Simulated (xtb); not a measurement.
# CH7NO2Si (SMILES N[SiH2]OCO): GFN2-xTB

We compute a geometry optimisation of CH7NO2Si. 

The results are computed with xtb 6.7.1 later snapshot.

3 further runs of the same task are left out: 1 that didn't finish, 2 set aside as unsound or not needed.

### Step 1. The molecule

The species is CH7NO2Si (12 atoms), meant as a singlet with charge 0. SMILES: `N[SiH2]OCO`. The shape comes from a force field and isn't a relaxed structure. This is one conformer, not always the lowest. The run starts from this shape.

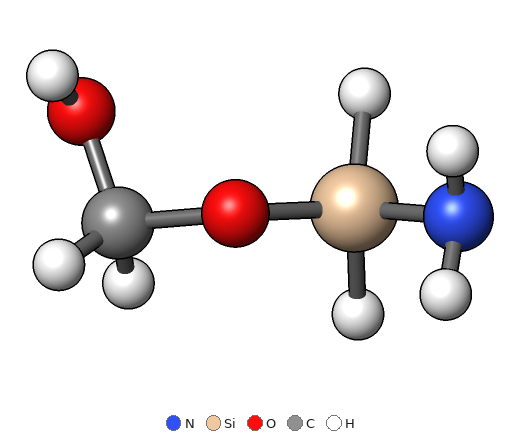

The structure, seen from a chosen angle (nitrogen blue, silicon light orange, oxygen red, carbon grey, hydrogen white).

### Step 2. A structure relaxation at GFN2-xTB

The input, start.xyz:

```xyz
12
CH7NO2Si
N     -2.31140    -0.41590    -0.41900
Si    -0.81390     0.20570    -0.78920
O      0.03500    -0.17520     0.54520
C      1.43960     0.37400     0.68540
O      2.31410    -0.45800     0.00670
H     -2.63770     0.03410     0.46400
H     -2.25800    -1.37070    -0.27540
H     -0.27950    -0.48820    -1.98730
H     -0.89010     1.69080    -0.89980
H      1.62550     0.39430     1.77700
H      1.43140     1.39160     0.33310
H      2.42200    -1.23750     0.59330
```

The run is started by

```console
$ xtb start.xyz --opt loose > run.log 2> xtb.err
```

Output:

```text
* xtb version 6.7.1
[...]
          :  # basis functions                  33          :
[...]
          :  # electrons                        32          :
[...]
          :  Hamiltonian                  GFN2-xTB          :
[...]
          :  net charge                          0          :
          :  unpaired electrons                  0          :
[...]
   *** convergence criteria satisfied after 12 iterations ***
[...]
   *** GEOMETRY OPTIMIZATION CONVERGED AFTER 11 ITERATIONS ***
[...]
   *** convergence criteria satisfied after 3 iterations ***
[...]
         ::                     SUMMARY                     ::
         :::::::::::::::::::::::::::::::::::::::::::::::::::::
         :: total energy             -18.555859544587 Eh    ::
         :: gradient norm              0.003336282850 Eh/a0 ::
         :: HOMO-LUMO gap              6.093318785868 eV    ::
         ::.................................................::
         :: SCC energy               -18.707542230298 Eh    ::
         :: -> isotropic ES            0.071392079713 Eh    ::
         :: -> anisotropic ES          0.001965748307 Eh    ::
         :: -> anisotropic XC         -0.001613146630 Eh    ::
         :: -> dispersion             -0.006216842271 Eh    ::
         :: repulsion energy           0.151682685711 Eh    ::
         :: add. restraining           0.000000000000 Eh    ::
         :: total charge              -0.000000000000 e     ::
         :::::::::::::::::::::::::::::::::::::::::::::::::::::
[...]
        16        2.0000           -0.3849252             -10.4743 (HOMO)
        17                         -0.1609998              -4.3810 (LUMO)
[...]
     #   Z          covCN         q      C6AA      α(0)
     1   7          2.541    -0.423    31.057     8.276
     2  14          3.499     0.537    99.683    19.322
     3   8          1.621    -0.398    20.825     6.160
     4   6          3.621     0.227    17.459     6.024
     5   8          1.657    -0.442    21.683     6.286
     6   1          0.861     0.156     1.361     1.827
     7   1          0.861     0.154     1.371     1.834
     8   1          0.919    -0.079     4.891     3.459
     9   1          0.919    -0.087     5.133     3.544
    10   1          0.923     0.020     2.736     2.587
    11   1          0.923     0.029     2.606     2.525
    12   1          0.805     0.307     0.701     1.315
[...]
molecular dipole:
                 x           y           z       tot (Debye)
 q only:       -0.317      -0.251       0.091
   full:       -0.192      -0.410       0.622       1.956
molecular quadrupole (traceless):
[...]
          | TOTAL ENERGY              -18.555859544587 Eh   |
          | GRADIENT NORM               0.003336282850 Eh/α |
          | HOMO-LUMO GAP               6.093318785868 eV   |
           -------------------------------------------------
[...]
```

Standard error:

```text
normal termination of xtb
```

Run time: 0.07 s. Hardware: 1 thread of Arm Neoverse V1, shared host.

Step by step:

```
step  energy from the first frame kept (eV)
   0                                 0.0000
   1                                -0.3874
   2                                -0.5279
   3                                -0.5527
   4                                -0.5697
   5                                -0.5789
   6                                -0.5851
   7                                -0.5884
   8                                -0.5911
   9                                -0.5934
  10                                -0.5944
```

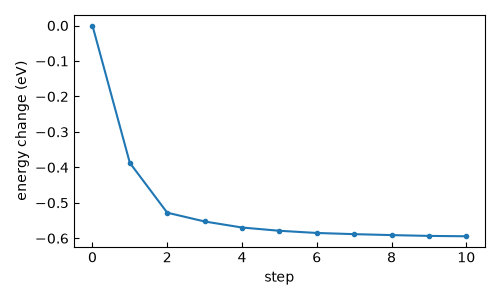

Energy along the run.

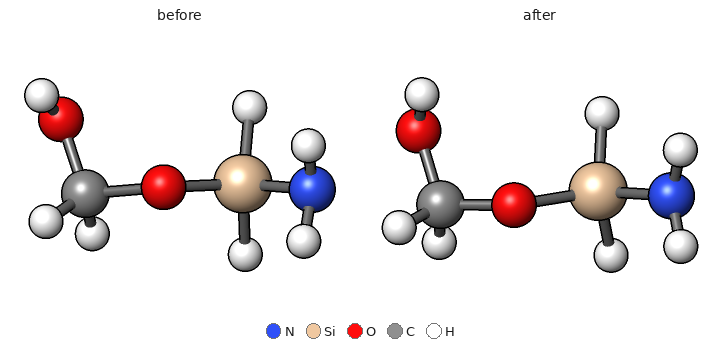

Before and after, at one scale.

After the run. Bond lengths: N1–Si2 1.715 Å, Si2–O3 1.641 Å, O3–C4 1.382 Å, C4–O5 1.386 Å, N1–H6 1.005 Å, N1–H7 1.006 Å, Si2–H8 1.460 Å, Si2–H9 1.462 Å, C4–H10 1.103 Å, C4–H11 1.098 Å, O5–H12 0.966 Å. Some angles: N1–Si2–O3 108.4°, Si2–O3–C4 126.7°, O3–C4–O5 112.6°, N1–Si2–H8 107.1°, N1–Si2–H9 107.5°, O3–Si2–H8 111.3°, O3–Si2–H9 108.8°, Si2–N1–H6 119.1°, Si2–N1–H7 119.7°, O3–C4–H10 106.8°.

### Step 3. Results

At GFN2-xTB:

| quantity | value |
| --- | --- |
| total energy at the end | -18.55586 Eh |
| dipole moment | 1.96 D |
| HOMO energy | -10.47 eV |
| LUMO energy | -4.38 eV |
| HOMO–LUMO gap | 6.09 eV |
| dispersion energy | -16.32 kJ/mol |
| mean polarisability (D4 model) | 63.2 bohr³ |

At the final geometry: Bond lengths: N1–Si2 1.715 Å, Si2–O3 1.641 Å, O3–C4 1.382 Å, C4–O5 1.386 Å, N1–H6 1.005 Å, N1–H7 1.006 Å, Si2–H8 1.460 Å, Si2–H9 1.462 Å, C4–H10 1.103 Å, C4–H11 1.098 Å, O5–H12 0.966 Å. Some angles: N1–Si2–O3 108.4°, Si2–O3–C4 126.7°, O3–C4–O5 112.6°, N1–Si2–H8 107.1°, N1–Si2–H9 107.5°, O3–Si2–H8 111.3°, O3–Si2–H9 108.8°, Si2–N1–H6 119.1°, Si2–N1–H7 119.7°, O3–C4–H10 106.8°. The optimisation took 11 steps and changed the energy by -0.594 eV.
